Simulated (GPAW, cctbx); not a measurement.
# Structure factors of TiSi₂ by PBE, LDA, RPBE and r²SCAN

TiSi₂ in the orthorhombic space group Fddd, with a = 4.812 Å, b = 8.286 Å and c = 8.562 Å. The same cell was run with PBE, LDA, RPBE and r²SCAN in GPAW, and the bars show how far three structure factors of the conventional cell lie from those by PBE. The geometry is the one relaxed with PBE. Core electrons are frozen as in free atoms, for r²SCAN as in those by PBE.

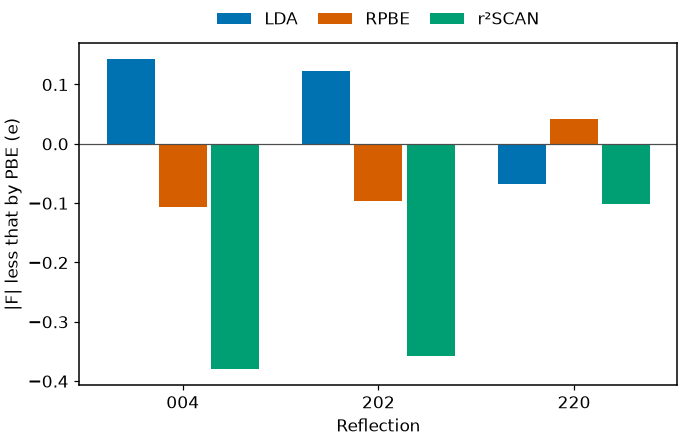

```
functional  F(004) (e)  F(202) (e)  F(220) (e)
       PBE     263.182     261.239      50.164
       LDA     263.325     261.362      50.097
      RPBE     263.076     261.142      50.206
    r²SCAN     262.802     260.881      50.063
```

The largest difference is −0.380 e, by r²SCAN on 004. For comparison, bonding itself changes |F| of 004 by −2.533 e with PBE, so the choice of functional is a small correction to it.

Values given without a source come from calculations.

Measured cost of the runs behind these results (TiSi2), on shared hosts:

| program | run | level | atoms | k-mesh | cutoff | hardware | runs | wall time |
| --- | --- | --- | --- | --- | --- | --- | --- | --- |
| GPAW | SCF and density | PBE | 6 | 6×6×6 | 450 eV | 8 MPI ranks of Arm Neoverse V1 | 1 | 14 s |
| cctbx | structure factors | – | – | – | – | 1 thread of Arm Neoverse V1 | 3 | 0.33 to 0.43 s each |
| GPAW | SCF and density | LDA | 6 | 6×6×6 | 450 eV | 8 MPI ranks of Arm Neoverse V1 | 1 | 13 s |
| GPAW | SCF and density | RPBE | 6 | 6×6×6 | 450 eV | 8 MPI ranks of Arm Neoverse V1 | 1 | 13 s |
| GPAW | SCF and density | r2SCAN | 6 | 6×6×6 | 450 eV | 8 MPI ranks of Arm Neoverse V1 | 1 | 32 s |

Each time is that of one step. Some steps read the files of earlier runs, which need not all be listed here.
